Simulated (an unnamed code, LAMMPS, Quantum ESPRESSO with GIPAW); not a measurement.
# B12Ca6O24: from melt to NMR spectrum

Wanted: shieldings and quadrupolar couplings for each kind of site. The system is a borate glass of 42 atoms, B12Ca6O24.

### 1. Making the glass

A disordered network takes many picoseconds of dynamics to form, which is cheap only with a classical potential.

6 B2O3 and 6 CaO are placed at random in a cube, melted at 2200 K and cooled at 20 K/ps under a pair potential with partial charges, then annealed from 600 K and put through a short minimisation. The parameters are a working set for making starting structures, not a validated force field for this composition.

glass.data

```
glass

42 atoms
3 atom types

0 8.1130 xlo xhi
0 8.1130 ylo yhi
0 8.1130 zlo zhi

Masses

1 10.810 # B
2 40.078 # Ca
3 15.999 # O

Atoms # charge

1 1 1.4175 3.6893 0.3875 5.6583
2 1 1.4175 2.0740 7.6937 0.3048
3 1 1.4175 0.1422 5.9539 6.0678
4 1 1.4175 2.5151 6.7080 6.3334
5 1 1.4175 0.3523 4.2408 2.3082
6 1 1.4175 0.4517 0.4068 6.1620
7 1 1.4175 7.9159 3.0360 6.9331
8 1 1.4175 5.2717 2.8962 3.7697
9 1 1.4175 6.5598 0.1483 5.8943
10 1 1.4175 5.8126 2.0792 7.6650
11 1 1.4175 2.5302 2.6926 1.4437
12 1 1.4175 0.3638 7.0534 2.9112
13 2 0.9450 1.3053 2.6948 2.7749
14 2 0.9450 1.9928 4.9043 0.4629
15 2 0.9450 7.0634 4.3330 4.3839
16 2 0.9450 6.8711 7.1573 1.7594
17 2 0.9450 4.7752 0.4655 8.0808
18 2 0.9450 4.5776 4.8999 6.3308
19 3 -0.9450 1.5218 0.7879 1.6947
20 3 -0.9450 3.7191 6.5900 2.7726
21 3 -0.9450 6.5276 0.2647 3.0482
22 3 -0.9450 5.4712 1.1529 4.9113
23 3 -0.9450 0.3042 6.3328 1.2280
24 3 -0.9450 1.6113 5.0665 3.5434
[... 15 lines left out ...]
40 3 -0.9450 7.5287 2.5463 3.0635
41 3 -0.9450 1.8160 7.4421 4.5142
42 3 -0.9450 3.8143 6.1253 7.8947
```

in.glass

```
units metal
atom_style charge
boundary p p p
read_data glass.data
pair_style hybrid/overlay coul/dsf 0.25 8.0 buck 7.0 pedone 4.0
pair_coeff * * coul/dsf
pair_coeff 1 1 buck 484.4 0.35 0.0 # B-B
pair_coeff 1 1 pedone 0.0 1.0 1.0 20.0 # short-range wall
pair_coeff 1 2 pedone 0.0 1.0 1.0 20.0 # short-range wall
pair_coeff 1 3 buck 206941.81 0.124 35.0018 # B-O
pair_coeff 1 3 pedone 0.0 1.0 1.0 0.3 # short-range wall
pair_coeff 2 2 pedone 0.0 1.0 1.0 20.0 # short-range wall
pair_coeff 2 3 buck 155667.7 0.178 42.2597 # Ca-O
pair_coeff 2 3 pedone 0.0 1.0 1.0 0.3 # short-range wall
pair_coeff 3 3 buck 9022.79 0.265 85.0921 # O-O
pair_coeff 3 3 pedone 0.0 1.0 1.0 30.0 # short-range wall
neigh_modify every 1 delay 0 check yes one 4000
minimize 1e-6 1e-6 300 3000
reset_timestep 0
timestep 0.001
velocity all create 2200 2125 mom yes rot yes
thermo_style custom step temp pe press vol density
thermo 5000
fix 1 all nvt temp 2200 2200 0.1
run 20000
unfix 1
timestep 0.002
thermo 3958
dump 1 all custom 9500 quench.dump id type xs ys zs
dump_modify 1 sort id
fix 2 all nvt temp 2200 300 0.1
run 47500
unfix 2
undump 1
thermo 2500
fix 3 all nvt temp 600 300 0.1
run 15000
unfix 3

minimize 1e-10 1e-8 2000 20000
write_dump all custom final.dump id type xs ys zs modify sort id
```

On the command line:

```
> lmp -in in.glass -log none -nocite
```

Numbers of over 12 decimals in the logs are rounded to 6 here.

Output:

```text
LAMMPS
  orthogonal box = (0 0 0) to (8.113 8.113 8.113)
  42 atoms
   Step          Temp          E_pair         E_mol          TotEng         Press
         0   0             -90.642981      0             -90.642981      760719.98
       276   0             -414.41866      0             -414.41866     -19102.897
276 steps with 42 atoms
Minimization stats:
  Stopping criterion = energy tolerance
  Energy initial, next-to-last, final =
     -90.642981  -414.418384066804  -414.418663378313
   Step          Temp          PotEng         Press          Volume        Density
         0   2200          -414.41866      4218.0322      534.0039       2.3451489
      5000   1995.1461     -399.53505      34035.848      534.0039       2.3451489
     10000   2646.363      -401.4005       51697.899      534.0039       2.3451489
     15000   2055.2214     -403.64079     -67369.568      534.0039       2.3451489
     20000   2020.2254     -400.74277     -36152.415      534.0039       2.3451489
20000 steps with 42 atoms
   Step          Temp          PotEng         Press          Volume        Density
     20000   2020.2254     -400.74277     -36152.415      534.0039       2.3451489
     23748   2082.9889     -401.46452     -83155.248      534.0039       2.3451489
     27706   1808.1587     -406.90072     -21729.701      534.0039       2.3451489
     31664   1749.6654     -404.80757      9220.648       534.0039       2.3451489
     35622   1888.1389     -407.34323     -30686.862      534.0039       2.3451489
     39580   1420.8396     -407.92542     -49060.989      534.0039       2.3451489
     43538   1101.4383     -408.74309     -4842.4001      534.0039       2.3451489
     47496   1001.3832     -409.98245     -8986.4686      534.0039       2.3451489
     51454   762.07866     -411.79433     -43086.026      534.0039       2.3451489
     55412   836.1004      -412.14149     -41256.391      534.0039       2.3451489
     59370   644.8362      -413.29896     -57509.729      534.0039       2.3451489
     63328   506.33137     -414.54267     -16993.201      534.0039       2.3451489
     67286   332.96146     -414.54317     -26088.449      534.0039       2.3451489
     67500   327.99729     -415.23697     -22140.084      534.0039       2.3451489
47500 steps with 42 atoms
   Step          Temp          PotEng         Press          Volume        Density
     67500   327.99729     -415.23697     -22140.084      534.0039       2.3451489
     70000   472.29798     -413.49221     -26912.562      534.0039       2.3451489
     72500   599.69813     -413.96244      4059.3867      534.0039       2.3451489
     75000   395.02677     -414.28184     -51292.838      534.0039       2.3451489
     77500   391.28673     -414.10969     -57013.547      534.0039       2.3451489
     80000   311.19445     -414.49677     -39961.134      534.0039       2.3451489
     82500   379.78804     -414.68425     -57738.219      534.0039       2.3451489
15000 steps with 42 atoms
   Step          Temp          PotEng         Press          Volume        Density
     82500   379.78804     -414.68425     -57738.219      534.0039       2.3451489
     82548   379.78804     -416.54989     -47321.273      534.0039       2.3451489
48 steps with 42 atoms
Minimization stats:
  Stopping criterion = linesearch alpha is zero
  Energy initial, next-to-last, final =
     -414.684247142651  -416.549886217783  -416.549886217783
```

### 2. DFT relaxation

Shieldings move by ppm for hundredths of an ångström, so the atoms must first be relaxed by DFT. Cell and atoms are free.

This step: DFT, PBEsol, plane waves, PAW, scalar-relativistic, relaxation; PAW set soft_1 (unnamed code).

input.yaml

```yaml
crystal:
  lattice:
    - [8.113, 0.0, 0.0]
    - [0.0, 8.113, 0.0]
    - [0.0, 0.0, 8.113]
  atoms:
    - { symbol: B, position: [0.788965, 0.44412, 0.993367] }
    - { symbol: B, position: [0.892906, 0.157031, 0.178372] }
    - { symbol: B, position: [0.225913, 0.530857, 0.05707] }
    - { symbol: B, position: [0.69703, 0.958106, 0.998451] }
    - { symbol: B, position: [0.722557, 0.096044, 0.478441] }
    - { symbol: B, position: [0.235011, 0.139378, 0.246153] }
    - { symbol: B, position: [0.615196, 0.678328, 0.156568] }
    - { symbol: B, position: [0.290944, 0.277142, 0.850244] }
    - { symbol: B, position: [0.914096, 0.83447, 0.543617] }
    - { symbol: B, position: [0.595509, 0.296835, 0.733589] }
    - { symbol: B, position: [0.975667, 0.591697, 0.766032] }
    - { symbol: B, position: [0.504241, 0.826595, 0.43686] }
    - { symbol: Ca, position: [0.917143, 0.188663, 0.783792] }
    - { symbol: Ca, position: [0.292952, 0.498057, 0.50257] }
    - { symbol: Ca, position: [0.540566, 0.243754, 0.146943] }
    - { symbol: Ca, position: [0.077719, 0.833505, 0.151833] }
    - { symbol: Ca, position: [0.368631, 0.898787, 0.833715] }
    - { symbol: Ca, position: [0.926926, 0.45244, 0.350748] }
    - { symbol: O, position: [0.779805, 0.170141, 0.321855] }
    - { symbol: O, position: [0.062535, 0.139073, 0.233674] }
    - { symbol: O, position: [0.42317, 0.312607, 0.743825] }
    - { symbol: O, position: [0.543542, 0.715457, 0.308768] }
    - { symbol: O, position: [0.318846, 0.253124, 0.342007] }
    - { symbol: O, position: [0.947727, 0.74306, 0.686923] }
    - { symbol: O, position: [0.861603, 0.998642, 0.553894] }
    - { symbol: O, position: [0.690418, 0.378864, 0.853747] }
    - { symbol: O, position: [0.918529, 0.754056, 0.392448] }
    - { symbol: O, position: [0.841575, 0.014786, 0.074204] }
    - { symbol: O, position: [0.910328, 0.558783, 0.922999] }
    - { symbol: O, position: [0.239922, 0.670094, 0.958141] }
    - { symbol: O, position: [0.195476, 0.138085, 0.828611] }
    - { symbol: O, position: [0.172275, 0.54928, 0.218384] }
    - { symbol: O, position: [0.60865, 0.064891, 0.899079] }
    - { symbol: O, position: [0.39653, 0.775737, 0.559474] }
    - { symbol: O, position: [0.679577, 0.523355, 0.116983] }
    - { symbol: O, position: [0.589345, 0.976478, 0.447146] }
    - { symbol: O, position: [0.871862, 0.306431, 0.076764] }
    - { symbol: O, position: [0.322908, 0.02152, 0.157585] }
    - { symbol: O, position: [0.633003, 0.804538, 0.040414] }
    - { symbol: O, position: [0.67392, 0.226037, 0.596823] }
    - { symbol: O, position: [0.04127, 0.46219, 0.67369] }
    - { symbol: O, position: [0.273134, 0.377518, 0.990794] }
  symmetry: { detect: false }
kpoints:
  mp_grid: { grid: [2, 2, 2] }
scf:
  occupations: { method: fermi_dirac, width: 0.05 }
hamiltonian:
  xc: pbesol
  pseudopotentials: { kind: paw, paw: { folder: soft_1 }, xc_functional: pbe }
output:
  forces: true
  stress: true
relax:
  f_tol: 0.04
  max_steps: 160
  escape_saddle: false
  cell: { stress_tol: 0.4, fix: [] }
```

On the command line:

```
> dft run input.yaml --threads 4 --pin off --max-ram 14336MiB --backend cpu --events-out ev --progress --plain --runs-dir out
```

Output:

```text
Engine: dft, aarch64-unknown-linux-gnu
Pseudopotentials: kind: paw
Pseudopotential: B, paw, valence charge 3, recommended cutoff 420 eV (normal), soft_1/B.paw
Pseudopotential: Ca, paw, valence charge 10, recommended cutoff 420 eV (normal), soft_1/Ca.paw
Pseudopotential: O, paw, valence charge 6, recommended cutoff 420 eV (normal), soft_1/O.paw
Functional definition: PBEsol
  exchange = pbesol_x
  correlation = pbesol_c
Crystal: 42 atoms, lattice volume = 534.004 Å³
Basis set: ecut = 420 eV, 10395 PW (Γ), exchange–correlation on 120×120×120 points (8 copies of the dense FFT grid, shifted against one another)
Bands: 162, of which v1, the nominal top of the filled ones, is band 120 counted from 1 (119 counted from 0)
Symmetry: 1 space group operations
k-points: 8
Non-local potential: B, projectors of the file, l = 0: 2, l = 1: 2, l = 2: 1
Non-local potential: Ca, projectors of the file, l = 0: 3, l = 1: 2, l = 2: 2
Non-local potential: O, projectors of the file, l = 0: 2, l = 1: 2, l = 2: 1
PAW form: soft (Blöchl's): semilocal exchange-correlation on the pseudo side does not see the compensation charge
PAW frozen core: B, regenerated for the run's functional, and the local potential with it (the file was generated under x = pbe(κ = 0.804, μ = 0.219515), c = pbe(β = 0.066725))
PAW frozen core: Ca, regenerated for the run's functional, and the local potential with it (the file was generated under x = pbe(κ = 0.804, μ = 0.219515), c = pbe(β = 0.066725))
PAW frozen core: O, regenerated for the run's functional, and the local potential with it (the file was generated under x = pbe(κ = 0.804, μ = 0.219515), c = pbe(β = 0.066725))
PAW one-centre angular grid: B, 110 points (default); XC on 64 Gauss nodes
PAW one-centre angular grid: Ca, 110 points (default); XC on 64 Gauss nodes
PAW one-centre angular grid: O, 110 points (default); XC on 64 Gauss nodes
Initial density: superposition of atomic densities (chi_scale 0.1, normalization cell, long waves kept (reshape's long-wave potential 0.40 eV rms))
Initial wavefunctions: pseudopotential atomic-orbital guess
Functional: x = pbesol(κ = 0.804, μ = 0.123457), c = pbesol(β = 0.046)
SCF iter   1: F=—  HF=-26117.856212 eV  |F-HF|=—  |Δ(HF+E_count)|=         —  Δρ=7.41e-2  dr2=4.83e1  ethr=3.10e-3  ⟨swp⟩=10.8  Hψ=6634  notcnv=0  defer=143
preconditioner: auto → Resta (q_TF=auto, 2.388 Å⁻¹)  ε∞=4.8  [insulator: Δε(μ)=0.478 eV  Ē_g=11.430 eV  σ=0.050 eV  W_gap=0.98  n_scr=122 (ndim 8)  ℏωp=22.3 eV  f_vac=0.039  D(μ)=0.53/eV (n_scr^D=0)  ε∞_Penn≈4.8]
SCF iter   2: F=—  HF=-26105.377938 eV  |F-HF|=—  |Δ(HF+E_count)|=    1.25e1  Δρ=3.75e-2  dr2=1.33e1  ethr=3.10e-3  ⟨swp⟩=4.0  Hψ=2648  notcnv=0  defer=262
SCF iter   3: F=—  HF=-26101.157928 eV  |F-HF|=—  |Δ(HF+E_count)|=    4.22e0  Δρ=1.29e-2  dr2=1.73e0  ethr=3.10e-3  ⟨swp⟩=4.1  Hψ=3663  notcnv=0  defer=285
SCF iter   4: F=—  HF=-26100.799277 eV  |F-HF|=—  |Δ(HF+E_count)|=   3.59e-1  Δρ=8.98e-3  dr2=4.01e-1  ethr=7.21e-4  ⟨swp⟩=5.5  Hψ=2172  notcnv=0  defer=287
SCF iter   5: F=—  HF=-26100.747143 eV  |F-HF|=—  |Δ(HF+E_count)|=   5.21e-2  Δρ=2.44e-3  dr2=3.87e-2  ethr=1.67e-4  ⟨swp⟩=3.4  Hψ=2083  notcnv=0  defer=295
SCF iter   6: F=—  HF=-26100.775906 eV  |F-HF|=—  |Δ(HF+E_count)|=   2.88e-2  Δρ=1.51e-3  dr2=1.12e-2  ethr=1.61e-5  ⟨swp⟩=2.9  Hψ=1698  notcnv=0  defer=295
SCF iter   7: F=—  HF=-26100.777851 eV  |F-HF|=—  |Δ(HF+E_count)|=   1.95e-3  Δρ=4.73e-4  dr2=1.59e-3  ethr=4.66e-6  ⟨swp⟩=2.0  Hψ=1724  notcnv=0  defer=295
SCF iter   8: F=—  HF=-26100.779871 eV  |F-HF|=—  |Δ(HF+E_count)|=   2.02e-3  Δρ=2.00e-4  dr2=2.90e-4  ethr=6.63e-7  ⟨swp⟩=2.0  Hψ=1751  notcnv=0  defer=295
SCF iter   9: F=—  HF=-26100.780258 eV  |F-HF|=—  |Δ(HF+E_count)|=   3.87e-4  Δρ=1.55e-4  dr2=1.16e-4  ethr=1.21e-7  ⟨swp⟩=2.0  Hψ=1724  notcnv=0  defer=295
[...]
E_nonlocal   = 1918.007002
  E_hartree    = 5719.836657
  E_xc         = -2846.566746
  E_vxc        = -3585.508591  (∫ρ·V_xc dr)
  E_paw        = -9748.390121  (= ΣΔE_a)
  E_vpaw       = -1528.797040  (= ΣTr[D̂ρ^β])
  E_aug_tail   = 0.019140  (compensation charges beyond the density's cutoff)
  E_ewald      = -11477.317915
  E_core_change = 1.736208  (= ΣΔE_core)
  E_smearing   = -0.000000  (= −TS)
  E_closure    = -0.000000  (closes the sum)
  Σ components = -26105.641770   (vs F -26105.641770, Δ=0.00e0)
--- Forces (eV/Å), atoms counted from 1 ---
  atom   1  B     -0.00959621    -0.00932302    -0.01266597
  atom   2  B      0.02402521     0.00639245     0.00464400
  atom   3  B     -0.01337049     0.00187431    -0.00188427
  atom   4  B     -0.00939694    -0.00803202    -0.01292380
  atom   5  B     -0.00405784     0.01189961     0.00483947
  atom   6  B     -0.01161014     0.00718732    -0.00353898
  atom   7  B      0.00867577    -0.00835694     0.01038725
  atom   8  B     -0.00113387    -0.00445588     0.01208594
  atom   9  B      0.01525347    -0.00122779     0.01270213
  atom  10  B      0.03209769     0.02338765    -0.00268570
  atom  11  B     -0.00660783     0.00205608    -0.00598057
  atom  12  B     -0.00281963    -0.00106210    -0.00471540
  atom  13  Ca     0.00477185    -0.01107722    -0.00132864
  atom  14  Ca     0.00782971    -0.00629362    -0.00136303
[...]
atom  38  O      0.00482625     0.00089393    -0.01304528
  atom  39  O     -0.00012943    -0.00375459     0.00281434
  atom  40  O     -0.00518426    -0.00569093     0.00758512
  atom  41  O      0.00287053     0.00641337    -0.00000893
  atom  42  O     -0.00808707    -0.00236172     0.00263716
  max |Σ_I F_I| component: 3.61e-5 eV/Å
--- Stress (GPa, compression-positive) ---
        0.042153      -0.073199       0.070684
       -0.073201      -0.265066      -0.029933
        0.070680      -0.029933      -0.333169
  P = ⅓ Tr σ = -0.1854 GPa (-1.854 kbar)
--- Relaxed structure (13 steps of the walk, 11 accepted, 1 SCFs on fresh bases) ---
  F+E_penalty+E_count = -26105.64176962 eV   max|allowed force component| = 3.210e-2 eV/Å   (the final SCF, on the basis selected at the relaxed cell)
  cell:  # Å, volume = 471.5186 Å³
    - [8.304786, -0.222300, 0.179428]
    - [-0.222300, 7.646043, -0.131159]
    - [0.179428, -0.131159, 7.437387]
  atoms:
    - { symbol: B, position: [0.801975, 0.448579, 1.000144] }
    - { symbol: B, position: [0.890485, 0.148270, 0.153779] }
    - { symbol: B, position: [0.246177, 0.539373, 0.056298] }
    - { symbol: B, position: [0.702316, 0.940181, 1.006475] }
    - { symbol: B, position: [0.717618, 0.086944, 0.461604] }
    - { symbol: B, position: [0.199971, 0.136287, 0.248529] }
    - { symbol: B, position: [0.646661, 0.662297, 0.209829] }
    - { symbol: B, position: [0.328305, 0.301032, 0.834111] }
    - { symbol: B, position: [0.901138, 0.828525, 0.531483] }
    - { symbol: B, position: [0.619023, 0.321944, 0.720334] }
    - { symbol: B, position: [0.969404, 0.609158, 0.754808] }
    - { symbol: B, position: [0.492367, 0.825680, 0.463943] }
    - { symbol: Ca, position: [0.951129, 0.184922, 0.764918] }
    - { symbol: Ca, position: [0.288674, 0.506302, 0.501786] }
    - { symbol: Ca, position: [0.503878, 0.209836, 0.174298] }
    - { symbol: Ca, position: [0.053958, 0.803464, 0.134265] }
    - { symbol: Ca, position: [0.349188, 0.918541, 0.840348] }
    - { symbol: Ca, position: [0.922190, 0.432828, 0.360242] }
    - { symbol: O, position: [0.752523, 0.156665, 0.280751] }
    - { symbol: O, position: [0.030233, 0.138639, 0.262051] }
    - { symbol: O, position: [0.453989, 0.334634, 0.700856] }
    - { symbol: O, position: [0.551890, 0.676252, 0.366780] }
    - { symbol: O, position: [0.287941, 0.246412, 0.356299] }
    - { symbol: O, position: [0.966992, 0.780602, 0.692012] }
    - { symbol: O, position: [0.842868, 0.995446, 0.546506] }
    - { symbol: O, position: [0.684090, 0.385152, 0.873628] }
    - { symbol: O, position: [0.896785, 0.727407, 0.381351] }
    - { symbol: O, position: [0.867747, -0.00333849, 0.022961] }
    - { symbol: O, position: [0.901693, 0.595043, 0.929351] }
    - { symbol: O, position: [0.234748, 0.664844, 0.933796] }
    - { symbol: O, position: [0.215563, 0.177438, 0.794676] }
    - { symbol: O, position: [0.176328, 0.554798, 0.226499] }
[...]
- { symbol: O, position: [0.269590, 0.014271, 0.133952] }
    - { symbol: O, position: [0.649786, 0.786866, 0.085270] }
    - { symbol: O, position: [0.715049, 0.256755, 0.580097] }
    - { symbol: O, position: [0.019579, 0.472238, 0.648148] }
    - { symbol: O, position: [0.335523, 0.389345, 1.001974] }
[key lines of the parts left out:]
SCF converged after 5 iterations
Free energy (F): -26105.641770 eV
Fermi energy:    7.063968 eV
```

It took 3.2 min on 4 threads of Arm Neoverse V1, shared host; peak memory 2.1 GiB.

Step by step:

```tsv
step	energy less that of the first step (eV)	largest force component (eV/Å)	pressure (GPa)	volume (Å³)
1	0.0000	2.9444	-9.75	534.00
2	-3.1862	1.3937	-1.66	488.61
3	-3.8535	0.9629	1.72	474.88
4	-4.4499	0.5769	1.07	472.24
5	-4.6648	0.6296	-0.78	473.76
6	-4.8153	0.4530	0.07	474.02
7	-4.8146	0.4332	0.57	467.89
8	-4.8634	0.3628	0.10	472.86
9	-4.8736	0.2595	0.04	470.92
10	-4.8684	0.1866	-0.07	471.96
11	-4.8953	0.0850	0.05	471.92
12	-4.8980	0.0513	-0.07	472.07
13	-4.9013	0.0299	0.02	471.52
14*	-4.8618	0.0321	-0.19	471.52
```

Relaxation steps marked * repeat the geometry before them on a plane-wave basis chosen anew for their cell, so energy and pressure can jump there. Relaxation steps 7, 10 were tried and not accepted.

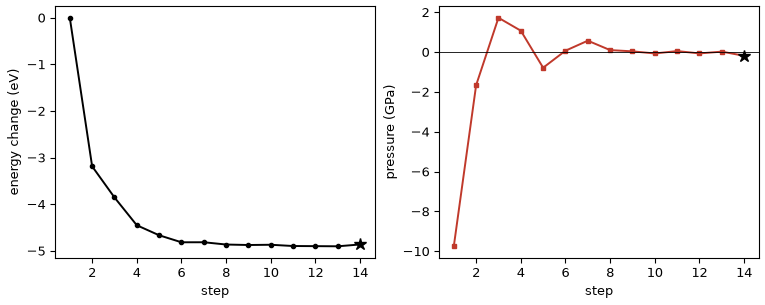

Energy and pressure along the relaxation. Stars mark steps on a basis chosen anew.

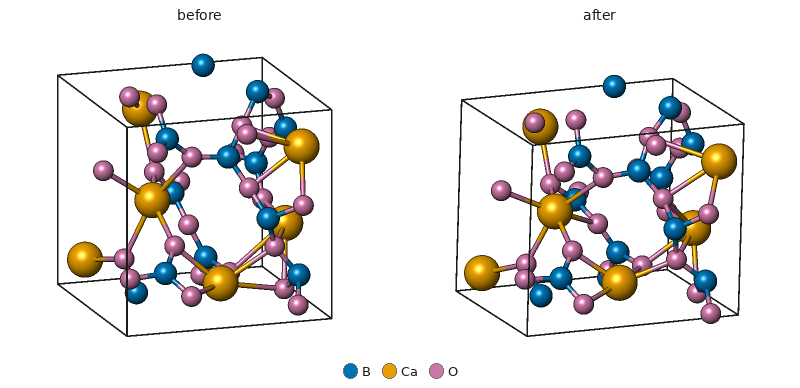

The structure before and after the relaxation, drawn at the same scale. Bonds to atoms that aren't drawn are left out.

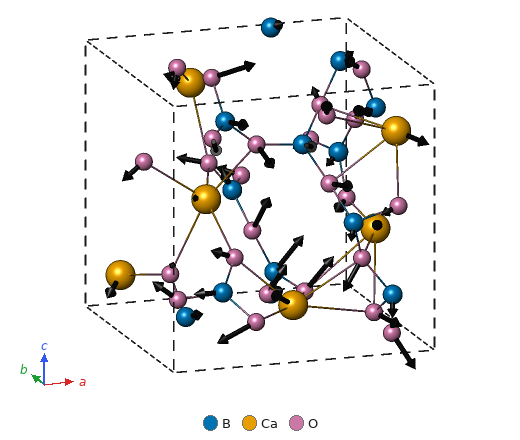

Displacements in the relaxation, exaggerated, measured against the changing cell; the longest in the cell stands for 0.54 Å. Bonds to atoms that aren't drawn are left out. Some periodic images of atoms are drawn too.

```tsv
cell as run	before	after	change
a (Å)	8.113	8.310	+2.4 %
b (Å)	8.113	7.650	-5.7 %
c (Å)	8.113	7.441	-8.3 %
α (°)	90.00	92.03	+2.3 %
β (°)	90.00	87.35	-2.9 %
γ (°)	90.00	93.22	+3.6 %
volume (Å³/atom)	12.71	11.23	-11.7 %
```

The atoms that moved most (Å, as changes of fractional coordinates times the final cell):

```tsv
atom	dx	dy	dz	length
O22	0.088	-0.309	0.438	0.543
O42	0.518	0.075	0.093	0.531
O35	0.260	-0.187	0.409	0.519
B7	0.274	-0.137	0.404	0.507
O38	-0.445	-0.040	-0.184	0.484
O28	0.212	-0.138	-0.374	0.452
Ca15	-0.292	-0.255	0.201	0.437
O21	0.243	0.167	-0.317	0.433
```

(Continued in part 2 of 3.)

[Banner, clock, file and message-heading lines were taken out of the pw.x and gipaw.x logs.]

[Logs are printed without paths, hosts, clocks, repeated set-up lines and the standing remarks that a program may print on its own settings, such as how far it seeks lower states.]

[Hosts, paths, dates, database ids (printed as entryN), source tags and the programs' standing remarks are cut or masked in the printed files.]

[Where a shifted k mesh is named, it is that of the shielding runs; field gradients and relaxations by the unnamed code can have run on the unshifted mesh.]

[This study's Quantum ESPRESSO runs used a patched development version (8.0dev).]
